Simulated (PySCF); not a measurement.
# C2H10O2SSi2: what the fields show

```json
{"atom": "C", "x (Å)": "-2.8860", "y (Å)": "0.6245", "z (Å)": "-0.5086"}
{"atom": "S", "x (Å)": "-2.5243", "y (Å)": "-1.1443", "z (Å)": "-0.3239"}
{"atom": "C", "x (Å)": "-1.3094", "y (Å)": "-1.0288", "z (Å)": "1.0262"}
{"atom": "O", "x (Å)": "-0.1596", "y (Å)": "-0.3736", "z (Å)": "0.6740"}
{"atom": "Si", "x (Å)": "0.7644", "y (Å)": "-0.6482", "z (Å)": "-0.6377"}
{"atom": "O", "x (Å)": "2.0183", "y (Å)": "0.3317", "z (Å)": "-0.4210"}
{"atom": "Si", "x (Å)": "3.3662", "y (Å)": "0.9206", "z (Å)": "0.2570"}
{"atom": "H", "x (Å)": "-3.4303", "y (Å)": "0.9746", "z (Å)": "0.3643"}
{"atom": "H", "x (Å)": "-1.9488", "y (Å)": "1.1612", "z (Å)": "-0.6236"}
{"atom": "H", "x (Å)": "-3.4947", "y (Å)": "0.7349", "z (Å)": "-1.3992"}
{"atom": "H", "x (Å)": "-1.7796", "y (Å)": "-0.4941", "z (Å)": "1.8566"}
{"atom": "H", "x (Å)": "-1.1128", "y (Å)": "-2.0665", "z (Å)": "1.3143"}
{"atom": "H", "x (Å)": "0.1353", "y (Å)": "-0.1786", "z (Å)": "-1.8650"}
{"atom": "H", "x (Å)": "1.1969", "y (Å)": "-2.0413", "z (Å)": "-0.6752"}
{"atom": "H", "x (Å)": "3.3773", "y (Å)": "2.3276", "z (Å)": "-0.1345"}
{"atom": "H", "x (Å)": "4.4734", "y (Å)": "0.1612", "z (Å)": "-0.3222"}
{"atom": "H", "x (Å)": "3.3067", "y (Å)": "0.7511", "z (Å)": "1.7077"}
```

Geometry: GFN2-xTB.

Level of theory: CAM-B3LYP/def2-SVPD, SCF density, gas phase (PySCF).

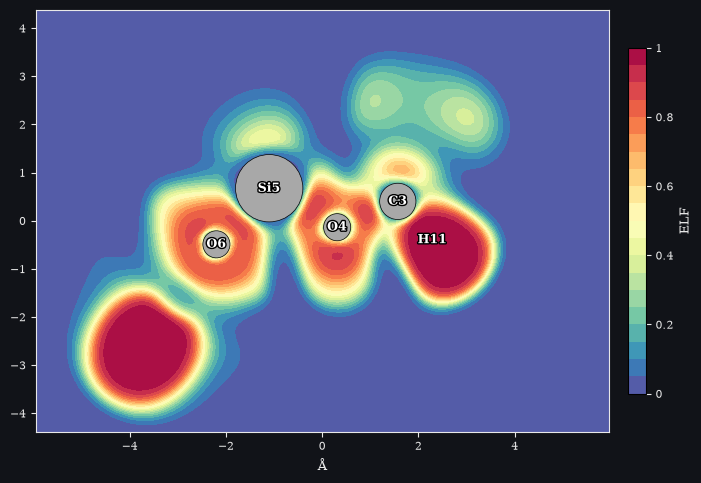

Figure 1. Electron localisation function on the plane of atoms C3, O4 and Si5. Grey discs cover the atomic cores.

Q: What does the map show?

A: Atoms in the plane: C, O, Si and H.
C–O (1.37 Å): the ELF peaks at about 0.90 between the atoms, as expected for a shared but strongly polarised pair.
Si–O (1.61 Å): the ELF peaks at about 0.85 between the atoms; a short, strongly polar bond.
C–H (1.09 Å): the ELF climbs to about 1 towards the hydrogen, as it does in any bond to H; an ordinary covalent bond to hydrogen.
The ELF also peaks beside O6 and O4, away from the bonds: lone-pair regions.

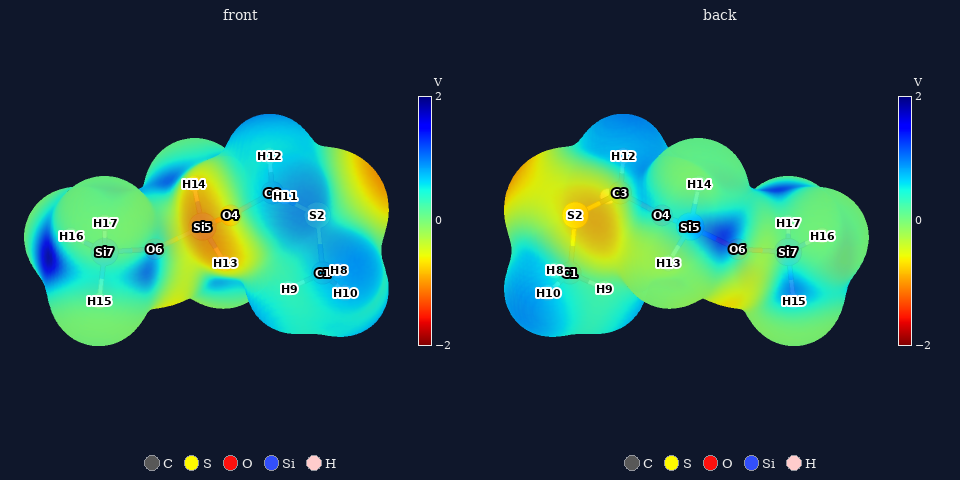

Figure 2. The molecular electrostatic potential painted on the density surface at 0.002 e/bohr³, seen from the front and from behind; the colour scale runs from red (negative) to blue (positive).

Q: Where is the surface potential most negative and most positive?

A: The most negative region (about −1.0 V) lies over O4, the most positive (about +1.6 V) over Si7. O4 is a likely acceptor of a hydrogen bond.

Q: How polar is the molecule by this calculation?

A: Its dipole moment is 0.85 D.

Run time: the TDDFT CAM-B3LYP/def2-SVPD run behind this (17 atoms in its input) needed 2.9 min (wall time) on one thread of Intel Xeon at 2.5 GHz, with a peak memory of 1.2 GiB. The host was shared, so the time is rough.
